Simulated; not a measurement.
NbN: single-point calculation

The run: single-point calculation of NbN (Fm-3m, 2 atoms in the cell). Method and program: DFT, PBE, PAW with the program's default frozen-core files, scalar-relativistic, no spin polarisation.

Its volume is 0.70 times that of the source entry. It belongs to a series of runs on one base structure; here: volume scaled by 0.7, to set the pressure.

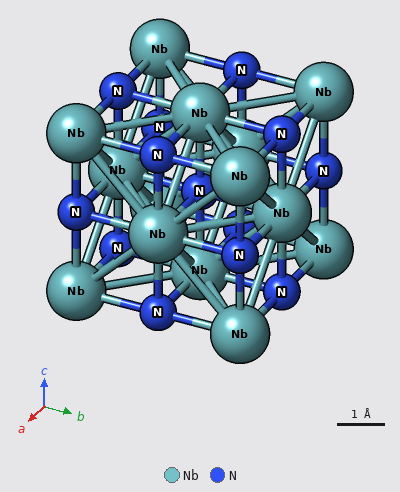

**Figure 1.** The structure (ball-and-stick view of the cell 4 times as large as that of the calculation, set on its symmetry axes, seen at an oblique angle). Near neighbours in the crystal (not all of them lie inside the picture): Nb has 6 N at 1.96 Å and 12 Nb at 2.78 Å; N has 6 Nb at 1.96 Å.

**The input**
```yaml
crystal:
  lattice:
    - [0.0, 1.9632214872, 1.9632214872]
    - [1.9632214872, 0.0, 1.9632214872]
    - [1.9632214872, 1.9632214872, 0.0]
  atoms:
    - { symbol: Nb, position: [0.0, 0.0, 0.0] }
    - { symbol: "N", position: [0.5, 0.5, 0.5] }
kpoints:
  mp_grid: { grid: [17, 17, 17] }
scf:
  occupations: { method: fermi_dirac, width: 0.1 }
hamiltonian:
  xc: pbe
  pseudopotentials: { kind: paw }
output:
  forces: true
  stress: true
  eigenvalues: true
```

Machine: 1 thread of AMD EPYC (Zen 5), 64 GiB of memory available, shared host.

Launched with:
```bash
dft run input.yaml --threads 1 --pin off --max-ram 3584MiB --backend cpu --events-out ev --progress --plain --runs-dir out
```

**Output**
```
Engine: dft, x86_64-unknown-linux-gnu
Pseudopotentials: kind: paw
Pseudopotential: Nb, paw, valence charge 13, recommended cutoff 420 eV (normal), Nb.paw
Pseudopotential: N, paw, valence charge 5, recommended cutoff 420 eV (normal), N.paw
Functional definition: PBE
  parameter kappa = 0.804
  parameter beta = 0.06672455060314922
  exchange = pbe_x(kappa = kappa, mu = beta*pi^2/3)
  correlation = pbe_c(beta = beta)
Crystal: 2 atoms, lattice volume = 15.133 Å³
Basis set: ecut = 420 eV, 307 PW (Γ), exchange–correlation on 40×40×40 points (8 copies of the dense FFT grid, shifted against one another)
Bands: 13, of which v1, the nominal top of the filled ones, is band 9 counted from 1 (8 counted from 0)
Symmetry: 48 space group operations
Space group: Fm-3m (ITA 225), of the structure as read, at distance tolerance 2.5e-5 Å
k-points: 165 of 4913
Non-local potential: Nb, projectors of the file, l = 0: 3, l = 1: 2, l = 2: 2, l = 3: 1
Non-local potential: N, projectors of the file, l = 0: 2, l = 1: 2, l = 2: 1
PAW form: soft (Blöchl's): semilocal exchange-correlation on the pseudo side does not see the compensation charge
PAW one-centre angular grid: Nb, 590 points (default); XC on 64 Gauss nodes
PAW one-centre angular grid: N, 110 points (default); XC on 64 Gauss nodes
Initial density: superposition of atomic densities (neutral atoms: chi_scale 0, normalization atom), corrected by the library's trained network
Initial wavefunctions: pseudopotential atomic-orbital guess
Functional: x = pbe(κ = 0.804, μ = 0.2195149727645171), c = pbe(β = 0.06672455060314922)
SCF iter   1: F=—  HF=-4934.740009 eV  |F-HF|=—  |Δ(HF+E_count)|=         —  Δρ=1.19e-2  dr2=1.94e-2  ethr=1.77e-3  ⟨swp⟩=5.0  Hψ=26294  notcnv=0  defer=8
automatic band count: the SCF goes on with 17 bands, as 13 were too few: the levels above may hold too much charge
preconditioner: auto → none  [metal: Δε(μ)=0.017 eV  Ē_g=28.194 eV  σ=0.100 eV  W_gap=0.04  n_scr=8 (ndim 8)  ℏωp=38.2 eV  f_vac=0.000  D(μ)=0.58/eV (n_scr^D=0)  sad-step TF]
SCF iter   2: F=—  HF=-4934.738210 eV  |F-HF|=—  |Δ(HF+E_count)|=   1.80e-3  Δρ=8.03e-3  dr2=9.55e-3  ethr=1.08e-4  ⟨swp⟩=1.0  Hψ=4125  notcnv=0  defer=14
SCF iter   3: F=—  HF=-4934.736085 eV  |F-HF|=—  |Δ(HF+E_count)|=   2.12e-3  Δρ=7.69e-4  dr2=3.44e-5  ethr=5.31e-5  ⟨swp⟩=2.1  Hψ=3139  notcnv=0  defer=14
SCF iter   4: F=—  HF=-4934.736113 eV  |F-HF|=—  |Δ(HF+E_count)|=   2.78e-5  Δρ=1.85e-4  dr2=4.83e-6  ethr=1.91e-7  ⟨swp⟩=2.2  Hψ=3729  notcnv=0  defer=14
iter 5 did not close the SCF: its close was put off for the readings that it lacked (scf_convergence_deferred on its scf_iter line)
SCF iter   5: F=-4934.736111 eV  HF=-4934.736111 eV  |F-HF|=3.29e-8  |Δ(HF+E_count)|=   2.02e-6  Δρ=1.73e-5  dr2=4.56e-8  ethr=2.68e-8  ⟨swp⟩=2.1  Hψ=3753  notcnv=0  defer=14
SCF iter   6: F=-4934.736111 eV  HF=-4934.736111 eV  |F-HF|=8.37e-11  |Δ(HF+E_count)|=   6.60e-9  Δρ=1.68e-6  dr2=1.07e-10  ethr=2.53e-10  ⟨swp⟩=5.4  Hψ=12585  notcnv=0
SCF 1 converged in 6 iterations: F = -4934.736111 eV  dr2 = 1.07e-10
  greatest PAW one-centre occupation: 0.999 electrons in one spin orbital (limit 2), on the Nb atom at site 0 (counted from 0), in its partial waves of l = 0
```

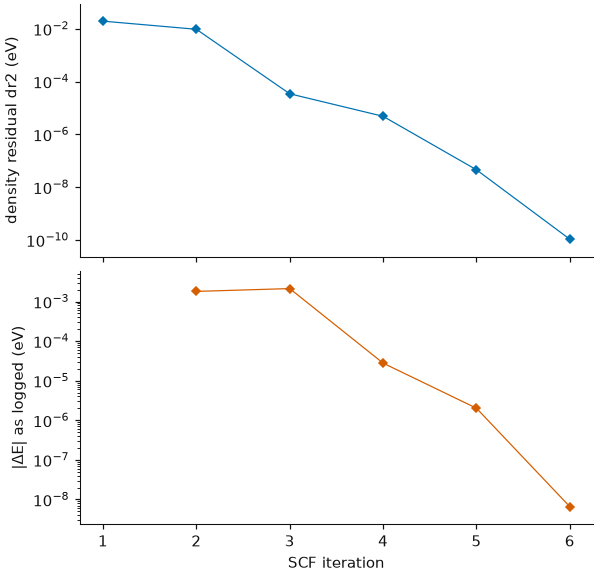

**Figure 2.** Convergence of the self-consistent field: density residual dr2 and size of the energy change against the SCF iteration. The residual falls at every step.

```
SCF converged after 6 iterations
Free energy (F): -4934.736111 eV
Harris-Foulkes:  -4934.736111 eV  (|F-HF|=8.37e-11)
Internal energy: -4934.716897 eV  (E = F + TS)
E sigma→0 (E₀):  -4934.726504 eV
Entropy (-TS):   -0.019214 eV (-9.607 meV/atom)
Fermi energy:    29.285958 eV
--- Per-component energies (eV) ---
  E_band       = 133.119825
  E_kinetic    = 565.782128
  E_local      = -488.485962  (includes V_loc(G=0)·N_el)
  E_nonlocal   = 167.663166
  E_hartree    = 161.777379
  E_xc         = -247.232483
  E_vxc        = -305.013022  (∫ρ·V_xc dr)
  E_paw        = -3203.466009  (= ΣΔE_a)
  E_vpaw       = -130.381348  (= ΣTr[D̂ρ^β])
  E_aug_tail   = 0.000102  (compensation charges beyond the density's cutoff)
  E_ewald      = -1890.755219
  E_smearing   = -0.019214  (= −TS)
  E_closure    = 0.000000  (closes the sum)
  Σ components = -4934.736111   (vs F -4934.736111, Δ=0.00e0)
--- Forces (eV/Å), atoms counted from 1 ---
  atom   1  Nb    -0.00000000     0.00000000     0.00000000
  atom   2  N      0.00000000    -0.00000000     0.00000000
  max |Σ_I F_I| component: 4.01e-30 eV/Å
--- Stress (GPa, compression-positive) ---
      236.304539      -0.000000      -0.000000
        0.000000     236.304539      -0.000000
       -0.000000       0.000000     236.304539
  P = ⅓ Tr σ = 236.3045 GPa (2363.045 kbar)
--- Band table (eV; the first three rows and the last of 165) ---
  k-point 0: bands = ["-27.1283", "-2.0757", "-2.0757", "-2.0757", "9.8991", "25.0139", "25.0139", "25.0139", "26.2645", "26.2645", "26.2645", "29.2495", "29.2495", "36.2579", "38.2612", "58.9658", "58.9658"]
  k-point 1: bands = ["-27.1099", "-2.2109", "-2.0835", "-2.0835", "10.0592", "24.4196", "24.4986", "24.4986", "26.4757", "26.4757", "26.6592", "29.8145", "29.8145", "36.4570", "38.6269", "57.6089", "58.1477"]
  k-point 2: bands = ["-27.0568", "-2.5825", "-2.1056", "-2.1056", "10.5048", "23.3440", "23.5129", "23.5129", "26.9192", "26.9192", "27.2206", "31.1265", "31.1265", "36.9905", "39.6549", "55.5114", "56.2494"]
  k-point 164: bands = ["-26.3650", "-4.0483", "-3.8508", "-3.2620", "11.2590", "20.4987", "22.4544", "22.6158", "28.7828", "29.6143", "34.1419", "36.0603", "37.0338", "44.6125", "45.3810", "46.4325", "50.8473"]
```

**Results in brief**

```csv
quantity,value
outcome,converged
space group (tolerance 0.01 Å),Fm-3m (225)
electrons treated,18
free energy,−4934.7361 eV
Fermi energy,29.286 eV
pressure,236.30 GPa
largest force (length of the vector),under 0.001 eV/Å
wall time,1.1 s
peak memory,0.36 GiB
```

**Notes**

The cell is under a pressure of 236 GPa at this level, so it is not at its equilibrium volume.
